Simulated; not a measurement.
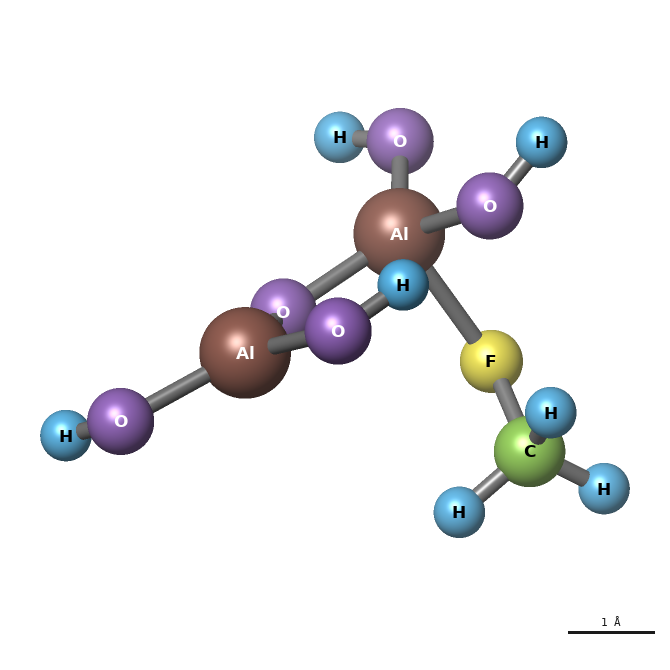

Rendered structure (ball-and-stick style).

The computed structure is the end point of a PBE0-D4/def2-TZVP optimisation. No frequency run is at hand to confirm it as a minimum.

What is the molecular formula?

Answer. CH₇Al₂FO₅, 16 atoms: 1 carbon, 7 hydrogen, 2 aluminium, 1 fluorine and 5 oxygen.

What is the point group of this geometry?

Answer. C1.

How many bonds of each kind are drawn?

Answer. 6 Al–O, 4 O–H, 3 C–H, 1 C–F, 1 Al–F. Sticks follow a distance rule.

Run time: the PBE0-D4/def2-TZVP relaxation behind this (16 atoms in its input) took 56 s (wall time) on one NVIDIA H100 GPU, with 4 threads (processor not recorded). The GPU was shared, and the program was a development build.
